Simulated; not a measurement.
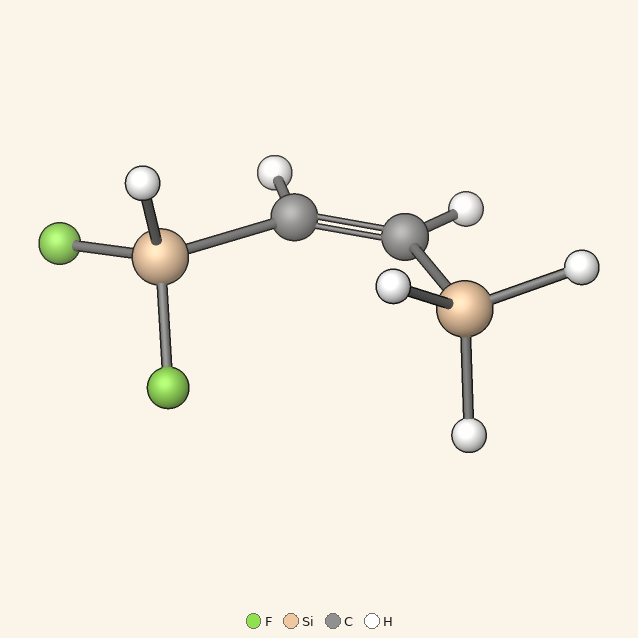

The picture shows the input geometry.

Input:

```yaml
crystal:
  periodic: [false, false, false]
  atoms:
    - {symbol: F, position_ang: [-1.718100, 2.288500, 1.588200]}
    - {symbol: Si, position_ang: [-0.515200, 1.426900, 1.157800]}
    - {symbol: F, position_ang: [-0.275900, 0.332900, 2.279700]}
    - {symbol: C, position_ang: [-0.873600, 0.563200, -0.402900]}
    - {symbol: C, position_ang: [-0.362700, -0.496800, -1.037700]}
    - {symbol: Si, position_ang: [1.121200, -1.451400, -0.550100]}
    - {symbol: H, position_ang: [0.716800, 2.282200, 0.980000]}
    - {symbol: H, position_ang: [-1.797600, 1.005200, -0.853000]}
    - {symbol: H, position_ang: [-0.801500, -0.835200, -1.902500]}
    - {symbol: H, position_ang: [1.716100, -2.068000, -1.743800]}
    - {symbol: H, position_ang: [2.108600, -0.567900, 0.104700]}
    - {symbol: H, position_ang: [0.758800, -2.534500, 0.413600]}
basis:
  gaussian: {orbitals: def2-SVP}
hamiltonian: {xc: pbe, dispersion: d4}
relax: {f_tol: 0.03, max_steps: 200}
```

It was started with:

```sh
dft run in.yaml --threads 2 --pin off --events-out ev --progress --plain --max-ram 22528MiB --backend cpu
```

What the program printed (its end):

```
mean field -23335.98014220 eV, -857.5814525302 hartree, gradient 1.7e-5 eV, S^2 0.000000; 1 other end points of the search recorded, 0 dependent functions left out
the calculation of the forces begins
reference -23335.98018109 eV, -857.5814539594 hartree; 32, 32 occupied and 90, 90 virtual orbitals, 1352 factors
Total energy: -23336.28228814 eV, -857.5925561889 hartree
Atom 0 at    -1.690540     2.181565     1.734272 Å, force    -0.001712     0.000527     0.010907 eV/Å
Atom 1 at    -0.413073     1.405256     1.081970 Å, force    -0.004152     0.019821    -0.026752 eV/Å
Atom 2 at     0.049440     0.241729     2.133566 Å, force     0.000665    -0.010514     0.008968 eV/Å
Atom 3 at    -0.986036     0.601177    -0.498590 Å, force    -0.001812     0.001338     0.003798 eV/Å
Atom 4 at    -0.422393    -0.491044    -1.073259 Å, force     0.009356     0.017096     0.027215 eV/Å
Atom 5 at     1.089202    -1.444372    -0.445140 Å, force    -0.000098    -0.011385    -0.013977 eV/Å
Atom 6 at     0.706837     2.388603     0.973184 Å, force    -0.006293     0.001416     0.001540 eV/Å
Atom 7 at    -1.872065     1.059695    -0.981784 Å, force     0.004948    -0.007566    -0.003894 eV/Å
Atom 8 at    -0.885581    -0.876992    -2.003268 Å, force     0.003678    -0.004436    -0.003888 eV/Å
Atom 9 at     1.826148    -1.992988    -1.635887 Å, force    -0.002144    -0.005852    -0.005406 eV/Å
Atom 10 at     2.005726    -0.533390     0.320959 Å, force    -0.003672    -0.001880     0.002868 eV/Å
Atom 11 at     0.669237    -2.594139     0.427979 Å, force     0.001237     0.001433    -0.001378 eV/Å
Dipole moment:     0.033336    -0.018210    -0.416810 e Å
```

Timing: the run behind this (12 atoms in its input) needed 19 s (wall time) on 2 threads of AMD EPYC 7R13. The host was shared, so the time is rough. The program was a development build.
